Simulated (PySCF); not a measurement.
## C5H12SSi: spin–spin coupling calculation

- system: C5H12SSi, SMILES CS[SiH2]C1CCC1
- method: PBE0/cc-pVDZ indirect spin-spin coupling, non-relativistic, gas phase (PySCF 2.14.0)

The geometry comes from this level: GFN2-xTB. Figures and captions count atoms from 1; the log counts them from 0 in places.

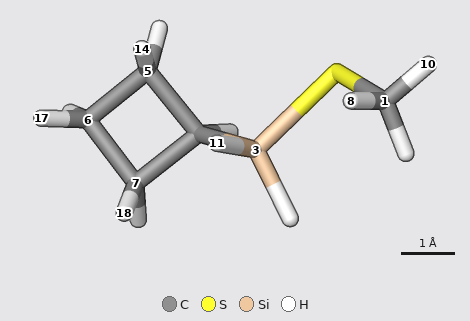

The structure (stick view, seen at a tilt; atoms are numbered from 1 in the order of the input). Bond lengths as drawn: C–C 1.53 to 1.54 Å, C–H 1.08 to 1.09 Å, C–S 1.82 Å, C–Si 1.88 Å, H–Si 1.46 to 1.47 Å and S–Si 2.14 Å.

Input file
```
{"job": {"kind": "j", "xc": "PBE0", "basis": "cc-pVDZ"}, "charge": 0, "multiplicity": 1}
C      3.783580     0.426499     0.373602
S      2.253522     1.127847    -0.313393
Si     0.912808    -0.481415     0.147101
C     -0.785378    -0.037151    -0.539739
C     -1.602109     1.037410     0.209045
C     -2.799822     0.079453     0.256613
C     -1.908433    -1.054717    -0.266108
H      3.651196     0.225447     1.431807
H      4.035326    -0.486923    -0.155924
H      4.563129     1.166899     0.230281
H      0.888373    -0.634896     1.604155
H      1.452447    -1.699686    -0.461164
H     -0.723837     0.198532    -1.603352
H     -1.208371     1.278621     1.194877
H     -1.758787     1.965826    -0.335806
H     -3.593388     0.352827    -0.436365
H     -3.235785    -0.082165     1.240709
H     -1.652098    -1.783063     0.501274
H     -2.282178    -1.590094    -1.137073
```

The first line tells a small driver script what to run in PySCF; the rest is the geometry in Å.

Run as:
```bash
OMP_NUM_THREADS=1 python <driver script> task.json out
```

Log
```
coarse grid: 16120 points
cycle   1  E = -884.8767386269  dE =  6.697e-01  |g| = 3.795e-01  |ddm| = 7.685e+00
cycle   2  E = -884.8651685609  dE =  1.157e-02  |g| = 4.442e-01  |ddm| = 1.732e+00
cycle   3  E = -884.9191416231  dE = -5.397e-02  |g| = 4.614e-02  |ddm| = 8.481e-01
cycle   4  E = -884.9196295076  dE = -4.879e-04  |g| = 1.613e-02  |ddm| = 1.056e-01
cycle   5  E = -884.9196965177  dE = -6.701e-05  |g| = 5.252e-03  |ddm| = 4.231e-02
cycle   6  E = -884.9197043520  dE = -7.834e-06  |g| = 1.199e-03  |ddm| = 1.102e-02
final grid: 144176 points
cycle   7  E = -884.9379881669  dE = -2.427e-05  |g| = 1.065e-02  |ddm| = 6.904e-02
cycle   8  E = -884.9379678660  dE =  2.030e-05  |g| = 1.380e-02  |ddm| = 4.179e-02
cycle   9  E = -884.9380185829  dE = -5.072e-05  |g| = 4.933e-04  |ddm| = 2.327e-02
cycle  10  E = -884.9380186466  dE = -6.373e-08  |g| = 1.115e-04  |ddm| = 1.030e-03
cycle  11  E = -884.9380186497  dE = -3.116e-09  |g| = 4.048e-05  |ddm| = 2.806e-04
cycle  12  E = -884.9380186502  dE = -4.525e-10  |g| = 8.496e-06  |ddm| = 8.295e-05
```

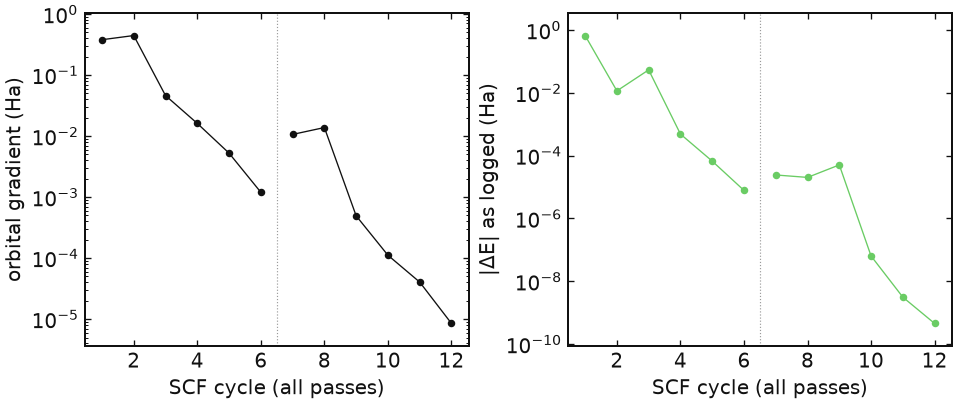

Convergence of the self-consistent field: orbital gradient and size of the energy change against the SCF cycle. The dotted line marks the change from a coarse to the final integration grid. The first 6 cycles use a coarse grid, the final grid takes over at cycle 7, and the field converges after 12 cycles in all.

```
converged SCF energy = -884.9380186502

Indirect spin-spin couplings (Hz)
  i      j    bonds     total        FC       PSO       DSO        SD
  0 C    1 S    1     -8.479   -10.356     1.843     0.034         -
  0 C    2 Si   2      1.214     0.959     0.201    -0.006     0.059
  0 C    3 C    3      2.205     2.309    -0.047    -0.057         -
  0 C    7 H    1    135.601   134.330     0.531     0.739         -
  0 C    8 H    1    136.161   134.900     0.524     0.736         -
  0 C    9 H    1    137.710   136.470     0.534     0.705         -
  0 C   10 H    3      0.911     0.872    -0.014     0.053         -
  0 C   11 H    3      1.589     1.531    -0.015     0.074         -
  0 C   12 H    4     -0.397    -0.229     0.054    -0.222         -
  1 S    2 Si   1     15.846    14.425     2.952    -0.019    -1.513
  1 S    3 C    2      2.622     2.687    -0.071     0.006         -
  1 S    4 C    3      0.078     0.064     0.010     0.004         -
  1 S    6 C    3      0.982     1.026    -0.030    -0.014         -
  1 S    7 H    2     -0.359    -0.723     0.410    -0.046         -
  1 S    8 H    2     -0.361    -0.705     0.390    -0.046         -
  1 S    9 H    2      3.580     3.092     0.530    -0.041         -
  1 S   10 H    2      1.624     1.684    -0.015    -0.045         -
  1 S   11 H    2      1.369     1.439    -0.022    -0.048         -
  1 S   12 H    3      0.129     0.019     0.084     0.026         -
  2 Si   3 C    1    -73.845   -74.222     1.772    -0.134    -1.261
  2 Si   4 C    2      1.748     1.477     0.212    -0.016     0.075
  2 Si   5 C    3     -7.059    -6.984    -0.100     0.029    -0.004
  2 Si   6 C    2      0.393     0.208     0.109    -0.018     0.094
  2 Si   7 H    3     -1.623    -1.699     0.096    -0.080     0.060
  2 Si   8 H    3     -1.202    -1.284     0.086    -0.065     0.060
  2 Si   9 H    3     -8.025    -8.183    -0.123     0.291    -0.010
  2 Si  10 H    1   -188.037  -188.337     1.025    -0.376    -0.350
  2 Si  11 H    1   -184.926  -185.212     0.984    -0.362    -0.336
  2 Si  12 H    2      5.022     4.966     0.196     0.014    -0.155
  2 Si  13 H    3     -7.505    -7.504     0.099    -0.149     0.050
  2 Si  14 H    3     -3.181    -3.255    -0.072     0.142     0.005
  2 Si  15 H    4      0.204     0.239    -0.200     0.221    -0.056
  2 Si  16 H    4     -1.501    -1.496    -0.117     0.113    -0.001
  2 Si  17 H    3     -7.827    -7.726     0.042    -0.159     0.016
  2 Si  18 H    3     -3.164    -3.198    -0.113     0.131     0.015
  3 C    4 C    1     43.992    42.783     0.949     0.259         -
  3 C    5 C    2     -5.983    -5.942    -0.099     0.059         -
  3 C    6 C    1     43.550    42.321     0.973     0.257         -
  3 C    7 H    4     -0.299    -0.125     0.009    -0.183         -
  3 C    8 H    4     -0.275    -0.103    -0.004    -0.168         -
  3 C    9 H    4      1.312     1.484     0.077    -0.250         -
  3 C   10 H    2      2.572     2.778    -0.108    -0.098         -
  3 C   11 H    2      2.998     3.205    -0.111    -0.096         -
  3 C   12 H    1    140.626   138.816     0.618     1.192         -
  3 C   13 H    2     -1.569    -1.918     0.367    -0.018         -
  3 C   14 H    2     -1.918    -2.216     0.376    -0.078         -
  3 C   15 H    3      1.241     1.282     0.175    -0.216         -
  3 C   16 H    3      5.606     5.737     0.243    -0.374         -
  3 C   17 H    2     -1.292    -1.637     0.374    -0.029         -
  3 C   18 H    2     -1.827    -2.126     0.397    -0.098         -
  4 C    5 C    1     45.699    44.522     0.959     0.217         -
  4 C    6 C    2     -7.480    -7.410    -0.118     0.047         -
  4 C    9 H    5     -0.162    -0.067     0.072    -0.168         -
  4 C   10 H    3      1.262     1.220    -0.032     0.074         -
  4 C   11 H    3      4.084     4.333     0.103    -0.353         -
  4 C   12 H    2     -3.522    -3.847     0.354    -0.028         -
  4 C   13 H    1    145.081   143.668     0.442     0.971         -
  4 C   14 H    1    146.013   144.693     0.403     0.916         -
  4 C   15 H    2     -2.506    -2.735     0.389    -0.160         -
  4 C   16 H    2     -2.186    -2.393     0.399    -0.192         -
  4 C   17 H    3      1.180     1.274     0.149    -0.244         -
  4 C   18 H    3      5.151     5.336     0.237    -0.422         -
  5 C    6 C    1     45.600    44.444     0.939     0.216         -
  5 C   11 H    4     -0.322    -0.218     0.150    -0.255         -
  5 C   12 H    3      0.952     1.026     0.128    -0.203         -
  5 C   13 H    2     -2.252    -2.491     0.378    -0.139         -
  5 C   14 H    2     -2.485    -2.689     0.406    -0.201         -
  5 C   15 H    1    142.932   141.550     0.510     0.872         -
  5 C   16 H    1    142.447   141.107     0.478     0.862         -
  5 C   17 H    2     -2.331    -2.570     0.384    -0.145         -
  5 C   18 H    2     -2.501    -2.700     0.407    -0.208         -
  6 C    9 H    5      0.180     0.281     0.104    -0.205         -
  6 C   10 H    3      0.414     0.402    -0.005     0.017         -
  6 C   11 H    3      0.920     0.907    -0.008     0.021         -
  6 C   12 H    2     -3.644    -3.965     0.366    -0.044         -
  6 C   13 H    3      1.297     1.386     0.156    -0.244         -
  6 C   14 H    3      5.036     5.218     0.237    -0.419         -
  6 C   15 H    2     -2.425    -2.649     0.389    -0.164         -
  6 C   16 H    2     -2.274    -2.473     0.394    -0.195         -
  6 C   17 H    1    143.359   141.894     0.507     0.959         -
  6 C   18 H    1    145.087   143.763     0.422     0.901         -
  7 H    8 H    2     -8.802    -8.610     2.297    -2.489         -
  7 H    9 H    2    -10.742   -10.497     2.322    -2.568         -
  7 H   10 H    4      1.031     0.261    -0.699     1.469         -
  7 H   11 H    4      0.209     0.225     0.073    -0.089         -
  7 H   12 H    5     -0.574     0.031     0.379    -0.984         -
  7 H   14 H    6     -0.310     0.001     0.250    -0.561         -
  7 H   15 H    7     -0.275    -0.001     0.370    -0.644         -
  7 H   16 H    7     -0.162    -0.005     0.159    -0.317         -
  7 H   17 H    6     -0.165     0.032     0.012    -0.209         -
  7 H   18 H    6     -0.301     0.025     0.339    -0.666         -
  8 H    9 H    2    -10.614   -10.364     2.326    -2.576         -
  8 H   11 H    4      0.974     0.176    -0.685     1.483         -
  8 H   12 H    5     -0.356     0.018     0.120    -0.493         -
  8 H   13 H    6     -0.385     0.025     0.248    -0.659         -
  8 H   14 H    6     -0.412    -0.004     0.355    -0.764         -
  8 H   15 H    7     -0.280     0.009     0.374    -0.663         -
  8 H   16 H    7     -0.267     0.003     0.318    -0.587         -
  8 H   17 H    6     -0.234     0.006     0.073    -0.313         -
  8 H   18 H    6     -0.238    -0.003     0.202    -0.437         -
  9 H   10 H    4     -0.676    -0.230     0.625    -1.071         -
  9 H   11 H    4     -0.655    -0.214     0.666    -1.107         -
  9 H   12 H    5     -0.651    -0.141     0.363    -0.873         -
  9 H   13 H    6     -0.264     0.061     0.199    -0.524         -
  9 H   14 H    6     -0.314     0.018     0.269    -0.601         -
  9 H   15 H    7     -0.298    -0.005     0.397    -0.690         -
  9 H   16 H    7     -0.217     0.058     0.357    -0.632         -
  9 H   17 H    6     -0.270     0.107     0.360    -0.736         -
  9 H   18 H    6     -0.276     0.073     0.414    -0.762         -
 10 H   11 H    2      7.989     9.338     0.309    -1.658         -
 10 H   12 H    3      3.819     5.194     0.833    -2.207         -
 10 H   13 H    4      0.632    -0.110    -0.788     1.531         -
 10 H   14 H    4     -0.458    -0.098     0.613    -0.974         -
 10 H   15 H    5     -0.182     0.159     0.731    -1.072         -
 10 H   17 H    4      0.422    -0.114    -0.618     1.154         -
 10 H   18 H    4     -0.586    -0.135     0.665    -1.116         -
 11 H   12 H    3     -0.155     0.038     0.084    -0.277         -
 11 H   13 H    4     -0.635     0.404     0.409    -1.449         -
 11 H   14 H    4     -0.270     0.500     0.650    -1.419         -
 11 H   15 H    5     -0.450    -0.040     0.635    -1.045         -
 11 H   16 H    5     -0.354     0.064     0.512    -0.931         -
 12 H   13 H    3      6.206     6.790     1.609    -2.194         -
 12 H   14 H    3      7.255     6.787    -0.056     0.524         -
 12 H   15 H    4     -0.366    -0.360     0.269    -0.275         -
 12 H   16 H    4     -1.524    -0.857     1.496    -2.162         -
 12 H   17 H    3      6.639     7.257     1.630    -2.248         -
 12 H   18 H    3      7.470     7.045    -0.015     0.440         -
 13 H   14 H    2    -11.386   -11.131     1.800    -2.055         -
 13 H   15 H    3      5.616     6.311     1.651    -2.346         -
 13 H   16 H    3      6.635     6.355     0.066     0.213         -
 13 H   17 H    4     -0.455    -0.412     0.371    -0.414         -
 13 H   18 H    4     -1.393    -0.705     1.526    -2.215         -
 14 H   15 H    3      6.918     6.700     0.107     0.111         -
 14 H   16 H    3      1.932     2.514     1.405    -1.986         -
 14 H   17 H    4     -1.407    -0.714     1.527    -2.220         -
 14 H   18 H    4      0.882     1.304     1.049    -1.472         -
 15 H   16 H    2    -11.309   -10.845     1.896    -2.360         -
 15 H   17 H    3      5.542     6.257     1.662    -2.377         -
 15 H   18 H    3      6.782     6.584     0.115     0.083         -
 16 H   17 H    3      6.630     6.365     0.068     0.196         -
 16 H   18 H    3      1.848     2.441     1.401    -1.994         -
 17 H   18 H    2    -11.257   -10.961     1.828    -2.124         -
```

Results in brief

- outcome: converged
- total energy: −884.938019 hartree
- HOMO: −6.49 eV
- LUMO: 0.66 eV
- dipole moment: 1.11 D
- hardware: 1 CPU thread, shared host
- wall time: 46 s
- peak memory: 0.87 GiB

Notes

Settings chosen away from the usual ones: PBE0/cc-pVDZ.

Hardware: one thread of Intel Xeon Platinum 8259CL. The machine was shared with other jobs.
